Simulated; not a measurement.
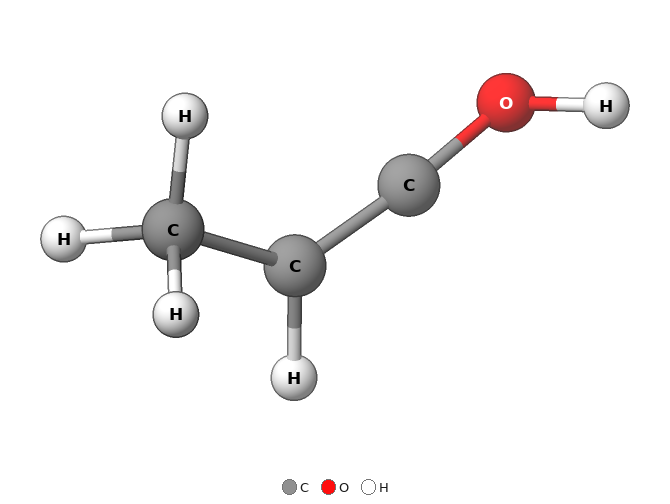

A ball-and-stick model of a molecule. Every bond is drawn as one stick, whatever its order.

The species has charge +1 and is a spin singlet. The computed structure is the end point of a PBE-D4/def2-SVP optimisation. No frequency run is at hand to confirm it as a minimum.

### What is the molecular formula?

C₃H₅O⁺, 9 atoms: 3 carbon, 5 hydrogen and 1 oxygen.

### Which point group does it belong to?

C1.

### Count the bonded pairs by element.

4 C–H, 2 C–C, 1 O–H, 1 C–O. Sticks follow a distance rule.

### How many atoms are distinct by symmetry?

9: 1 C, 1 C, 1 C, 1 O, 1 H, 1 H, 1 H, 1 H, 1 H.

The calculation behind this (9 atoms in its input) took 27 s of wall time on 2 threads of Arm Neoverse V1. The host was shared, so the time is rough. The program was a development build.
